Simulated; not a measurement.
# How the atoms sit in ZrC

ZrC (space group F4̄3m, No. 216), with a = 5.090 Å. Cell and atoms were relaxed with PBE.

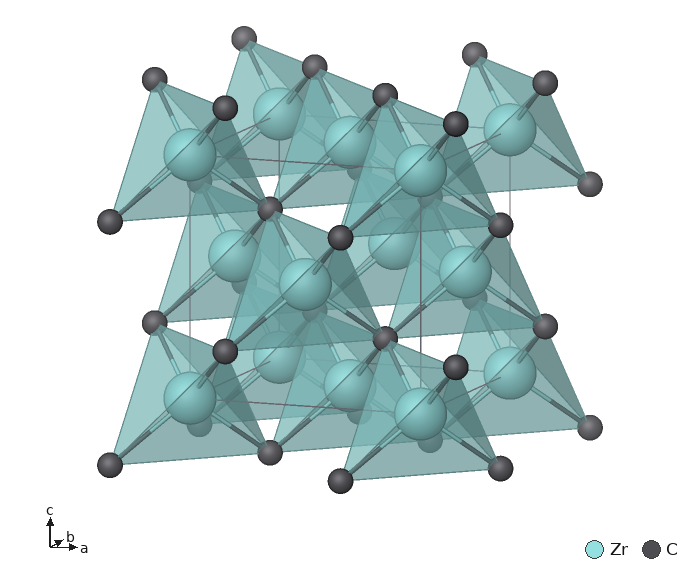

The Zr atoms sit inside the shaded polyhedra. The frame is the conventional cell. Atoms beyond the cell are drawn where they complete the neighbours of those inside.

Each Zr has four C neighbours, 2.20 Å away, at the corners of a regular tetrahedron. The ZrC₄ tetrahedra share corners with one another. Each C is bound to four Zr. Taken together, the bonds run through the whole crystal in three dimensions.

With 4 formula units in a cell of 131.9 Å³ the density is 5.20 g/cm³. This arrangement was built for the calculation; it isn't taken from a measured crystal.

The run (cell relaxation, PBE, ZrC, 2 atoms, k-mesh 12×12×12, cutoff 420 eV) took 2.1 s on 4 threads of Arm Neoverse V1, shared host.
